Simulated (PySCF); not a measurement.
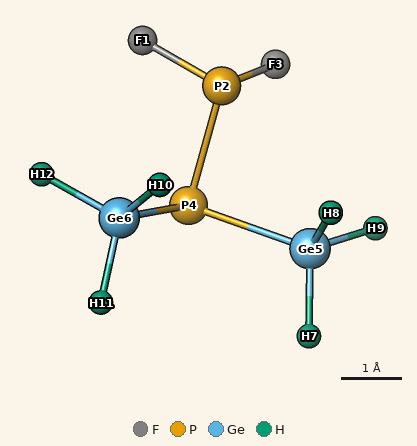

Figure 1. The input geometry (ball-and-stick view, seen at a tilt; atoms are numbered from 1 in the order of the input). Sticks mark near contacts.

# Run report: Ge$_{2}$P$_{2}$H$_{6}$F$_{2}$, geometry relaxation

Ge$_{2}$P$_{2}$H$_{6}$F$_{2}$ ((GeH3)2PPF2), SMILES FP(F)[P]([GeH3])[GeH3], computed with PBE0-D3(BJ)/def2-SVP geometry optimisation, gas phase (PySCF 2.14.0).

The input
```
{"job": {"xc": "PBE0", "basis": "def2-SVP", "d3": "d3bj", "grid": 1, "maxiter": 30, "shake": 0.01, "kind": "geom"}, "charge": 0, "multiplicity": 1}
F      2.460240    -1.351560     1.250300
P      0.819970    -1.293470     1.159830
F      0.669120    -2.847960     0.737150
P      0.678950    -0.427270    -0.831310
Ge    -1.657780    -0.555490    -0.623560
Ge     0.858930     1.675140     0.116200
H     -2.309670     0.297460    -1.655700
H     -2.185190    -0.111120     0.715150
H     -2.106950    -1.955480    -0.816710
H      0.068870     1.892750     1.387270
H      0.435630     2.725720    -0.849000
H      2.307560     1.923000     0.460240
```

The first line tells a small driver script what to run in PySCF; the rest is the geometry in Å.

Machine: 1 CPU thread, shared host.

Command:
```bash
OMP_NUM_THREADS=1 python <driver script> task.json out
```

The program's output
```
step   0  E = -5038.19764605  max force = 0.024653
step   1  E = -5038.20586568  max force = 0.004341
step   2  E = -5038.20635178  max force = 0.000804
step   3  E = -5038.20644699  max force = 0.000671
step   4  E = -5038.20654841  max force = 0.001767
step   5  E = -5038.20662367  max force = 0.001220
step   6  E = -5038.20679413  max force = 0.001548
step   7  E = -5038.20686410  max force = 0.001736
step   8  E = -5038.20699663  max force = 0.001105
step   9  E = -5038.20703306  max force = 0.000567
step  10  E = -5038.20706361  max force = 0.001342
step  11  E = -5038.20707303  max force = 0.001162
step  12  E = -5038.20709410  max force = 0.000565
step  13  E = -5038.20711571  max force = 0.000411
step  14  E = -5038.20714975  max force = 0.000574
step  15  E = -5038.20716447  max force = 0.000566
step  16  E = -5038.20718345  max force = 0.000461
step  17  E = -5038.20719484  max force = 0.000421
optimisation converged
```

Trajectory as extended XYZ (Å, eV, eV/Å), 18 frames, from step=0 to step=17
```
12
Properties=species:S:1:pos:R:3:forces:R:3 step=0 energy=-137096.34099
F     2.4602   -1.3516    1.2503   -0.6534   0.3582   0.0951
P     0.8200   -1.2935    1.1598    1.2677  -0.7949   0.5241
F     0.6691   -2.8480    0.7371   -0.3669  -0.0229   0.0082
P     0.6790   -0.4273   -0.8313   -0.4077   0.0984  -0.3481
Ge   -1.6578   -0.5555   -0.6236    0.4507   0.2472   0.0203
Ge    0.8589    1.6751    0.1162    0.2615  -0.0063   0.1828
H    -2.3097    0.2975   -1.6557   -0.2402   0.5834  -0.7111
H    -2.1852   -0.1111    0.7151   -0.0101   0.2472   0.6806
H    -2.1069   -1.9555   -0.8167   -0.1478  -1.0509  -0.2052
H     0.0689    1.8927    1.3873   -0.3786  -0.1648   0.4451
H     0.4356    2.7257   -0.8490   -0.3317   0.5357  -0.7480
H     2.3076    1.9230    0.4602    0.5564  -0.0302   0.0564
12
Properties=species:S:1:pos:R:3:forces:R:3 step=1 energy=-137096.56466
F     2.5284   -1.2521    1.2273    0.1969  -0.0664   0.0897
P     0.9238   -1.4029    1.2365   -0.1509  -0.0312  -0.1237
F     0.8007   -2.9332    0.7269    0.0269   0.0634   0.0430
P     0.6224   -0.4379   -0.7528   -0.0984   0.0221  -0.0232
Ge   -1.7087   -0.5431   -0.6276   -0.1290  -0.0154   0.0340
Ge    0.8319    1.7136    0.1293   -0.0046   0.1324   0.0101
H    -2.2872    0.3792   -1.7293    0.0846  -0.1346   0.1497
H    -2.1935   -0.0665    0.7690    0.0094  -0.0713  -0.1772
H    -2.1374   -2.0141   -0.8581    0.0463   0.2232   0.0040
H    -0.0006    1.8587    1.4287    0.0843   0.0166  -0.1081
H     0.3349    2.7237   -0.9336    0.0479  -0.1505   0.1338
H     2.3263    1.9459    0.4343   -0.1136   0.0116  -0.0322
12
Properties=species:S:1:pos:R:3:forces:R:3 step=2 energy=-137096.57789
F     2.5385   -1.2939    1.2566   -0.0035  -0.0309  -0.0111
P     0.9266   -1.4100    1.2361   -0.0338   0.0001   0.0030
F     0.7895   -2.9380    0.7283    0.0082   0.0322  -0.0027
P     0.6220   -0.4328   -0.7487    0.0027   0.0077   0.0048
Ge   -1.7082   -0.5399   -0.6246    0.0129  -0.0141   0.0413
Ge    0.8338    1.7214    0.1288    0.0037  -0.0089   0.0052
H    -2.2740    0.3858   -1.7118    0.0169   0.0120  -0.0073
H    -2.2138   -0.0881    0.7602   -0.0117  -0.0087  -0.0029
H    -2.1346   -1.9931   -0.8833    0.0026   0.0066  -0.0199
H     0.0233    1.8783    1.4307    0.0093   0.0061   0.0090
H     0.3152    2.7075   -0.9287   -0.0154  -0.0115  -0.0109
H     2.3227    1.9740    0.4068    0.0079   0.0094  -0.0086
12
Properties=species:S:1:pos:R:3:forces:R:3 step=3 energy=-137096.58048
F     2.5337   -1.3328    1.2619   -0.0277  -0.0077  -0.0052
P     0.9191   -1.4145    1.2415    0.0271   0.0180   0.0016
F     0.7590   -2.9368    0.7267   -0.0224  -0.0115  -0.0083
P     0.6261   -0.4290   -0.7403    0.0273  -0.0007   0.0340
Ge   -1.7022   -0.5381   -0.6206    0.0181  -0.0023   0.0034
Ge    0.8385    1.7274    0.1307   -0.0029  -0.0226  -0.0066
H    -2.2537    0.4027   -1.7000   -0.0066   0.0345  -0.0215
H    -2.2229   -0.1079    0.7635   -0.0068  -0.0003   0.0253
H    -2.1260   -1.9841   -0.9094   -0.0062  -0.0270  -0.0177
H     0.0442    1.8917    1.4405    0.0018  -0.0007   0.0227
H     0.2970    2.6966   -0.9291   -0.0192   0.0163  -0.0223
H     2.3282    1.9959    0.3851    0.0174   0.0039  -0.0054
12
Properties=species:S:1:pos:R:3:forces:R:3 step=4 energy=-137096.58324
F     2.5179   -1.4489    1.2737   -0.0563   0.0353  -0.0123
P     0.9012   -1.4275    1.2572    0.0909   0.0580   0.0430
F     0.6513   -2.9331    0.7319   -0.0383  -0.0646  -0.0284
P     0.6431   -0.4200   -0.7164    0.0634  -0.0301   0.0571
Ge   -1.6834   -0.5290   -0.6178    0.0019   0.0079  -0.0773
Ge    0.8531    1.7425    0.1359   -0.0277  -0.0187  -0.0285
H    -2.2031    0.4641   -1.6659   -0.0316   0.0404  -0.0082
H    -2.2357   -0.1647    0.7717    0.0083   0.0016   0.0458
H    -2.1023   -1.9556   -0.9917   -0.0157  -0.0420  -0.0067
H     0.1062    1.9189    1.4711   -0.0029  -0.0157   0.0271
H     0.2479    2.6744   -0.9235   -0.0112   0.0355  -0.0099
H     2.3448    2.0502    0.3245    0.0192  -0.0074  -0.0018
12
Properties=species:S:1:pos:R:3:forces:R:3 step=5 energy=-137096.58529
F     2.5173   -1.4485    1.2750   -0.0260   0.0222  -0.0037
P     0.9016   -1.4227    1.2635    0.0489   0.0425   0.0238
F     0.6419   -2.9285    0.7409   -0.0226  -0.0463  -0.0145
P     0.6471   -0.4215   -0.7131    0.0354  -0.0309   0.0375
Ge   -1.6816   -0.5305   -0.6242    0.0010   0.0078  -0.0627
Ge    0.8525    1.7415    0.1359   -0.0216  -0.0001  -0.0255
H    -2.2015    0.4787   -1.6588   -0.0195   0.0211   0.0054
H    -2.2321   -0.1825    0.7717    0.0096  -0.0047   0.0264
H    -2.1030   -1.9533   -1.0145   -0.0077  -0.0177  -0.0042
H     0.1171    1.9119    1.4790    0.0007  -0.0126   0.0152
H     0.2359    2.6741   -0.9177   -0.0054   0.0228   0.0040
H     2.3457    2.0523    0.3127    0.0073  -0.0040  -0.0016
12
Properties=species:S:1:pos:R:3:forces:R:3 step=6 energy=-137096.58992
F     2.5102   -1.4604    1.2944    0.0505  -0.0138   0.0077
P     0.8978   -1.4037    1.2901   -0.0796  -0.0092  -0.0080
F     0.5945   -2.9111    0.7845    0.0303   0.0263   0.0159
P     0.6658   -0.4268   -0.6996   -0.0227  -0.0250  -0.0388
Ge   -1.6675   -0.5374   -0.6525    0.0000   0.0063   0.0085
Ge    0.8484    1.7417    0.1340    0.0079   0.0353  -0.0059
H    -2.1875    0.5493   -1.6099    0.0094  -0.0241   0.0230
H    -2.2133   -0.2839    0.7691    0.0053  -0.0176  -0.0214
H    -2.0957   -1.9321   -1.1349    0.0103   0.0296   0.0004
H     0.1738    1.8859    1.5133    0.0018  -0.0034  -0.0111
H     0.1704    2.6724   -0.8862    0.0047  -0.0122   0.0286
H     2.3439    2.0772    0.2483   -0.0178   0.0078   0.0012
12
Properties=species:S:1:pos:R:3:forces:R:3 step=7 energy=-137096.59183
F     2.5033   -1.4655    1.3117    0.0537  -0.0168   0.0089
P     0.8918   -1.3921    1.3012   -0.0892  -0.0215  -0.0158
F     0.5740   -2.9004    0.8048    0.0360   0.0377   0.0198
P     0.6761   -0.4273   -0.6962   -0.0244  -0.0153  -0.0519
Ge   -1.6573   -0.5441   -0.6656   -0.0012   0.0058   0.0312
Ge    0.8457    1.7446    0.1321    0.0161   0.0320   0.0024
H    -2.1806    0.5829   -1.5733    0.0111  -0.0269   0.0176
H    -2.2024   -0.3534    0.7665    0.0024  -0.0165  -0.0254
H    -2.0838   -1.9179   -1.2054    0.0132   0.0284  -0.0002
H     0.2055    1.8732    1.5295   -0.0006  -0.0009  -0.0123
H     0.1298    2.6707   -0.8657    0.0023  -0.0150   0.0238
H     2.3389    2.1005    0.2109   -0.0194   0.0091   0.0020
12
Properties=species:S:1:pos:R:3:forces:R:3 step=8 energy=-137096.59543
F     2.4808   -1.4719    1.3666    0.0256  -0.0161   0.0046
P     0.8714   -1.3569    1.3240   -0.0568  -0.0345  -0.0160
F     0.5267   -2.8678    0.8517    0.0343   0.0384   0.0125
P     0.7065   -0.4223   -0.6935   -0.0110   0.0128  -0.0460
Ge   -1.6248   -0.5683   -0.6969   -0.0093  -0.0001   0.0527
Ge    0.8351    1.7577    0.1272    0.0263   0.0115   0.0139
H    -2.1703    0.6578   -1.4480    0.0013  -0.0194   0.0015
H    -2.1663   -0.5746    0.7491   -0.0019  -0.0023  -0.0175
H    -2.0335   -1.8679   -1.4041    0.0160   0.0091  -0.0065
H     0.2959    1.8414    1.5698   -0.0074   0.0032  -0.0069
H     0.0077    2.6621   -0.8000   -0.0053  -0.0098   0.0042
H     2.3117    2.1819    0.1045   -0.0117   0.0072   0.0036
12
Properties=species:S:1:pos:R:3:forces:R:3 step=9 energy=-137096.59642
F     2.4807   -1.4609    1.3718    0.0039  -0.0001   0.0001
P     0.8702   -1.3545    1.3183   -0.0109  -0.0195  -0.0067
F     0.5420   -2.8675    0.8440    0.0163   0.0189  -0.0011
P     0.7079   -0.4166   -0.6990   -0.0038   0.0145  -0.0216
Ge   -1.6223   -0.5749   -0.6948   -0.0054  -0.0035   0.0292
Ge    0.8312    1.7629    0.1276    0.0115  -0.0037   0.0124
H    -2.1805    0.6500   -1.4369   -0.0010  -0.0055  -0.0017
H    -2.1611   -0.5963    0.7512   -0.0016  -0.0021  -0.0038
H    -2.0206   -1.8720   -1.4115    0.0095   0.0004  -0.0063
H     0.2907    1.8402    1.5698   -0.0058   0.0023  -0.0001
H    -0.0020    2.6651   -0.7957   -0.0075  -0.0046  -0.0024
H     2.3049    2.1956    0.1059   -0.0052   0.0029   0.0020
12
Properties=species:S:1:pos:R:3:forces:R:3 step=10 energy=-137096.59726
F     2.4935   -1.3985    1.3745   -0.0305   0.0224  -0.0128
P     0.8799   -1.3496    1.2957    0.0690   0.0188   0.0055
F     0.6216   -2.8701    0.8103   -0.0220  -0.0227  -0.0211
P     0.7060   -0.4001   -0.7181    0.0043   0.0123   0.0358
Ge   -1.6212   -0.5951   -0.6856    0.0041  -0.0107  -0.0215
Ge    0.8105    1.7732    0.1317   -0.0185  -0.0252   0.0052
H    -2.2162    0.6134   -1.4234   -0.0003   0.0192  -0.0046
H    -2.1466   -0.6312    0.7636    0.0001  -0.0045   0.0169
H    -1.9928   -1.8986   -1.4039   -0.0063  -0.0134  -0.0034
H     0.2486    1.8331    1.5662    0.0010   0.0008   0.0106
H    -0.0215    2.6751   -0.7921   -0.0088   0.0047  -0.0105
H     2.2793    2.2196    0.1316    0.0078  -0.0017  -0.0002
12
Properties=species:S:1:pos:R:3:forces:R:3 step=11 energy=-137096.59751
F     2.5001   -1.3845    1.3750   -0.0241   0.0143  -0.0123
P     0.8866   -1.3422    1.2943    0.0598   0.0211   0.0038
F     0.6333   -2.8634    0.8077   -0.0160  -0.0256  -0.0193
P     0.7112   -0.3929   -0.7193    0.0003   0.0102   0.0397
Ge   -1.6145   -0.6060   -0.6887    0.0029  -0.0101  -0.0255
Ge    0.7985    1.7787    0.1353   -0.0171  -0.0165   0.0009
H    -2.2209    0.6163   -1.3944   -0.0013   0.0150  -0.0028
H    -2.1354   -0.6833    0.7606   -0.0001  -0.0027   0.0140
H    -1.9768   -1.8941   -1.4391   -0.0060  -0.0117  -0.0006
H     0.2527    1.8277    1.5765    0.0007   0.0003   0.0080
H    -0.0554    2.6720   -0.7770   -0.0054   0.0066  -0.0068
H     2.2618    2.2428    0.1197    0.0064  -0.0011   0.0010
12
Properties=species:S:1:pos:R:3:forces:R:3 step=12 energy=-137096.59809
F     2.5408   -1.3341    1.3439    0.0081  -0.0157  -0.0066
P     0.9270   -1.3315    1.2799    0.0063   0.0156  -0.0058
F     0.6994   -2.8529    0.7796    0.0011  -0.0145  -0.0057
P     0.7150   -0.3691   -0.7223   -0.0127   0.0000   0.0290
Ge   -1.6055   -0.6363   -0.6883    0.0055  -0.0037  -0.0208
Ge    0.7566    1.7938    0.1517   -0.0102   0.0141  -0.0127
H    -2.2406    0.5973   -1.3499   -0.0002  -0.0028   0.0041
H    -2.1143   -0.7731    0.7618    0.0001   0.0000  -0.0012
H    -1.9437   -1.9069   -1.4801   -0.0021   0.0010   0.0085
H     0.2234    1.8219    1.5986    0.0001  -0.0022  -0.0008
H    -0.1263    2.6708   -0.7504    0.0060   0.0068   0.0089
H     2.2092    2.2915    0.1261   -0.0020   0.0014   0.0030
12
Properties=species:S:1:pos:R:3:forces:R:3 step=13 energy=-137096.59867
F     2.5669   -1.3388    1.3115    0.0200  -0.0211   0.0006
P     0.9529   -1.3339    1.2723   -0.0187   0.0041  -0.0059
F     0.7140   -2.8506    0.7606    0.0093  -0.0007   0.0000
P     0.7154   -0.3562   -0.7179   -0.0115   0.0001   0.0038
Ge   -1.6020   -0.6463   -0.6853    0.0041   0.0008  -0.0059
Ge    0.7379    1.8036    0.1625   -0.0038   0.0208  -0.0124
H    -2.2437    0.5877   -1.3408   -0.0016  -0.0120   0.0062
H    -2.1104   -0.7938    0.7643   -0.0001   0.0014  -0.0073
H    -1.9314   -1.9156   -1.4832    0.0019   0.0054   0.0082
H     0.2047    1.8278    1.6095   -0.0024  -0.0042  -0.0042
H    -0.1503    2.6747   -0.7407    0.0081   0.0039   0.0137
H     2.1870    2.3125    0.1378   -0.0053   0.0015   0.0033
12
Properties=species:S:1:pos:R:3:forces:R:3 step=14 energy=-137096.59960
F     2.6294   -1.3280    1.2359    0.0203  -0.0193   0.0101
P     1.0153   -1.3357    1.2411   -0.0225  -0.0035   0.0023
F     0.7762   -2.8419    0.6979    0.0012   0.0096   0.0045
P     0.7147   -0.3171   -0.7182    0.0032   0.0046  -0.0295
Ge   -1.5914   -0.6773   -0.6743    0.0024   0.0013   0.0085
Ge    0.6864    1.8311    0.1897    0.0010   0.0132  -0.0043
H    -2.2685    0.5438   -1.3181   -0.0036  -0.0105   0.0039
H    -2.0900   -0.8497    0.7756   -0.0006   0.0031  -0.0060
H    -1.8886   -1.9495   -1.4796    0.0030   0.0050   0.0025
H     0.1392    1.8329    1.6313   -0.0049  -0.0051  -0.0036
H    -0.2076    2.6947   -0.7146    0.0045   0.0014   0.0103
H     2.1257    2.3681    0.1839   -0.0039   0.0001   0.0014
12
Properties=species:S:1:pos:R:3:forces:R:3 step=15 energy=-137096.60000
F     2.6335   -1.3506    1.2278    0.0011  -0.0058   0.0035
P     1.0191   -1.3363    1.2373   -0.0050   0.0002   0.0092
F     0.7609   -2.8380    0.6903    0.0003   0.0033   0.0011
P     0.7186   -0.3098   -0.7187    0.0111   0.0068  -0.0291
Ge   -1.5859   -0.6787   -0.6739   -0.0006  -0.0021   0.0103
Ge    0.6834    1.8373    0.1928   -0.0007   0.0022   0.0031
H    -2.2697    0.5400   -1.3142   -0.0033  -0.0039   0.0002
H    -2.0835   -0.8560    0.7756   -0.0002   0.0025  -0.0011
H    -1.8785   -1.9504   -1.4808    0.0025   0.0000  -0.0011
H     0.1348    1.8332    1.6338   -0.0045  -0.0035  -0.0010
H    -0.2124    2.7014   -0.7086    0.0006   0.0011   0.0034
H     2.1208    2.3792    0.1893   -0.0013  -0.0007   0.0015
12
Properties=species:S:1:pos:R:3:forces:R:3 step=16 energy=-137096.60052
F     2.6639   -1.3611    1.1882   -0.0237   0.0114  -0.0042
P     1.0496   -1.3291    1.2141    0.0230   0.0112   0.0143
F     0.7739   -2.8220    0.6521   -0.0068  -0.0107  -0.0030
P     0.7260   -0.2789   -0.7274    0.0237   0.0052  -0.0207
Ge   -1.5694   -0.6988   -0.6700   -0.0048  -0.0080   0.0073
Ge    0.6524    1.8573    0.2091   -0.0067  -0.0147   0.0150
H    -2.2883    0.5057   -1.2967   -0.0015   0.0099  -0.0059
H    -2.0537   -0.8971    0.7809    0.0006   0.0011   0.0073
H    -1.8367   -1.9717   -1.4828   -0.0003  -0.0070  -0.0059
H     0.0908    1.8246    1.6444   -0.0020   0.0011   0.0037
H    -0.2487    2.7214   -0.6860   -0.0056   0.0011  -0.0094
H     2.0811    2.4207    0.2246    0.0040  -0.0008   0.0015
12
Properties=species:S:1:pos:R:3:forces:R:3 step=17 energy=-137096.60083
F     2.6840   -1.3517    1.1643   -0.0208   0.0107  -0.0033
P     1.0701   -1.3205    1.2003    0.0217   0.0129   0.0089
F     0.7920   -2.8113    0.6333   -0.0059  -0.0118  -0.0026
P     0.7305   -0.2615   -0.7346    0.0204   0.0011  -0.0107
Ge   -1.5591   -0.7128   -0.6685   -0.0052  -0.0071   0.0028
Ge    0.6298    1.8661    0.2191   -0.0088  -0.0130   0.0140
H    -2.2982    0.4838   -1.2873    0.0005   0.0099  -0.0055
H    -2.0333   -0.9221    0.7842    0.0009   0.0002   0.0060
H    -1.8124   -1.9864   -1.4847   -0.0014  -0.0059  -0.0046
H     0.0587    1.8154    1.6502   -0.0006   0.0025   0.0032
H    -0.2740    2.7291   -0.6744   -0.0045   0.0003  -0.0101
H     2.0529    2.4432    0.2487    0.0036   0.0002   0.0018
```

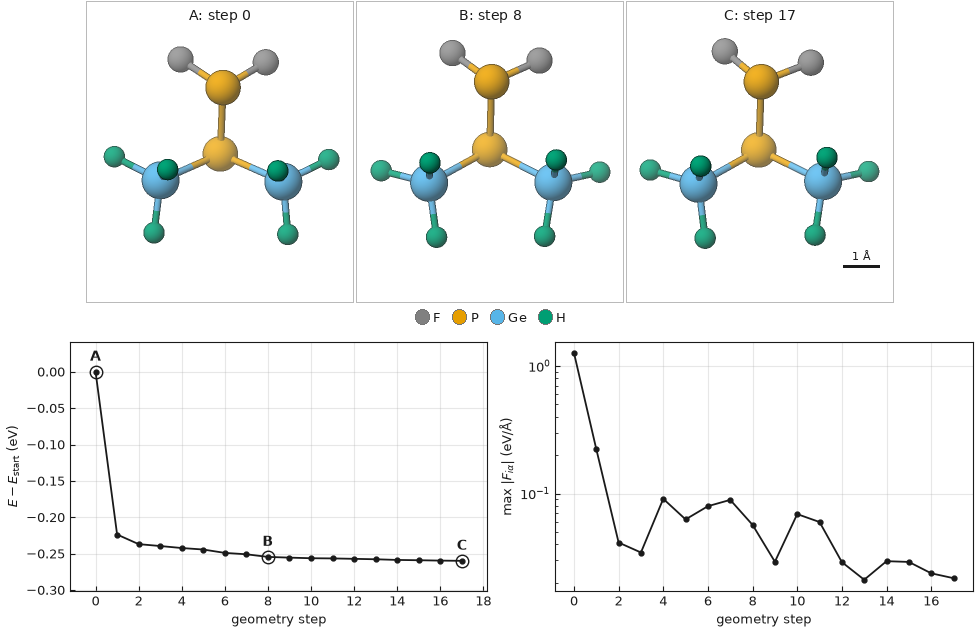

Figure 2. Frames of the relaxation (ball-and-stick view, seen at a tilt) above the curves, on which the letters mark them (steps are counted from 0).

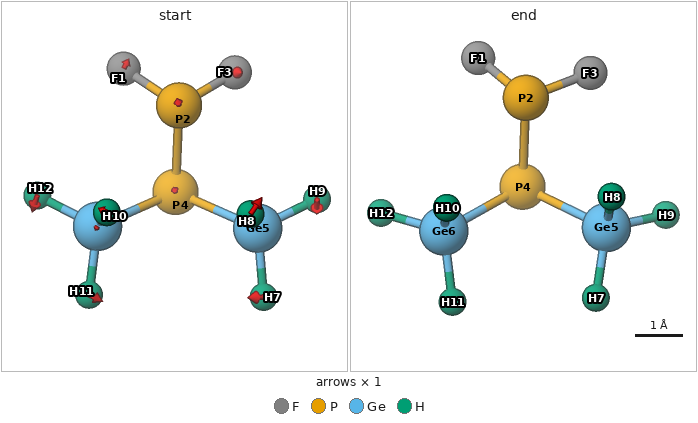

Figure 3. Before (left) and after (right) the relaxation, at one scale (ball-and-stick view, seen at a tilt). The red arrows give the displacements, at true length. The atom that moves furthest after the best rigid fit is H9 (0.53 Å). Largest moves by element: H 0.53 Å, F 0.34 Å, P 0.21 Å, Ge 0.12 Å. Among the contacts that change: P2–P4 2.176 → 2.232 Å, Ge5–H9 1.483 → 1.534 Å, Ge5–H7 1.489 → 1.537 Å, Ge5–H8 1.506 → 1.542 Å. Among the angles that change: P2–P4–Ge6 89.0° → 94.9°, P4–Ge6–H10 115.7° → 111.4°, F1–P2–F3 94.2° → 98.4°. Over 17 geometry steps the energy falls by 0.260 eV. The largest force component goes from 1.3 to 0.022 eV/Å. (Atoms are counted from 1 in the order of the input.)

Summary

```json
{"quantity": "outcome", "value": "converged"}
{"quantity": "total energy", "value": "−5038.207195 hartree"}
{"quantity": "dipole moment", "value": "2.46 D"}
{"quantity": "point group", "value": "C1"}
{"quantity": "wall time", "value": "7.6 min"}
{"quantity": "peak memory", "value": "0.75 GiB"}
```

Hardware: one thread of Arm Neoverse N1. The machine was shared with other jobs.
